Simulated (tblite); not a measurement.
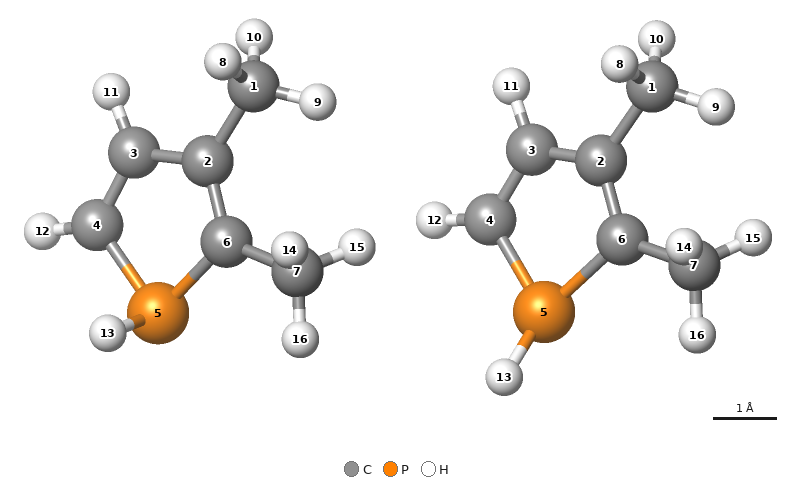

Two geometries of C$_{6}$H$_{9}$P, drawn at one scale. One is the start of a relaxation, the other its converged end. Style: ball-and-stick. Shown at a tilt.

These are results of GFN2-xTB geometry optimisation, gas phase (tblite 0.8.0), not measurements. 

> Which one is relaxed?

The left one is the relaxed one. The energy falls by 1.156 eV in 60 geometry steps. The atom that moves furthest after the best rigid fit is H13 (0.72 Å). By element the largest moves are H 0.72 Å, P 0.23 Å, C 0.11 Å. Near-neighbour distances that change, for instance: C2–C3 1.362 → 1.444 Å, C4–P5 1.866 → 1.803 Å, P5–C6 1.872 → 1.818 Å, P5–H13 1.439 → 1.398 Å. Among the angles between lasting bonds that change: C4–P5–H13 125.5° → 96.6°, C6–P5–H13 122.0° → 96.0°, H8–C1–H10 113.3° → 108.0°. Cost: 0.71 s on 1 thread of Intel(R) Xeon(R) Platinum 8488C (shared host).
